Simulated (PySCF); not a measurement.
```xyz
13
charge 0, multiplicity 1
C    -0.9360   -1.3031   -0.4723
S    -0.4190   -0.2922    0.9362
C    -0.9213    1.3476    0.3629
Al    1.9552   -0.1003    0.2694
F     1.5459    0.3992   -1.3076
H    -2.0310   -1.2892   -0.5566
H    -0.4535   -0.9225   -1.3831
H    -0.5940   -2.3272   -0.2702
H    -2.0164    1.3961    0.2918
H    -0.5675    2.0686    1.1119
H    -0.4424    1.5520   -0.6048
H     2.4321   -1.6161    0.3797
H     2.4544    1.0699    1.2283
```

Describe the molecule in this file.

It has 13 atoms: 2 carbon, 8 hydrogen, 1 aluminium, 1 fluorine and 1 sulfur (C2H8AlFS). SMILES: `C[S+](C)[AlH2-][F]`. The point group is Cs. Coordination, clear cases only: 2 C tetrahedral; 1 S trigonal pyramidal.

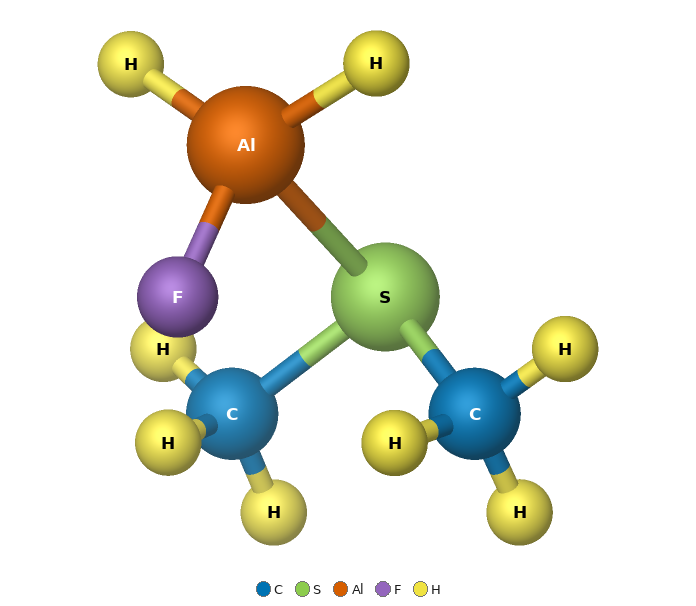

The picture comes from a calculation with PySCF.

The PySCF run behind this (13 atoms in its input) took 50 s of wall time on one thread of Arm Neoverse V1, with a peak memory of 0.7 GiB. The host was shared with other jobs.
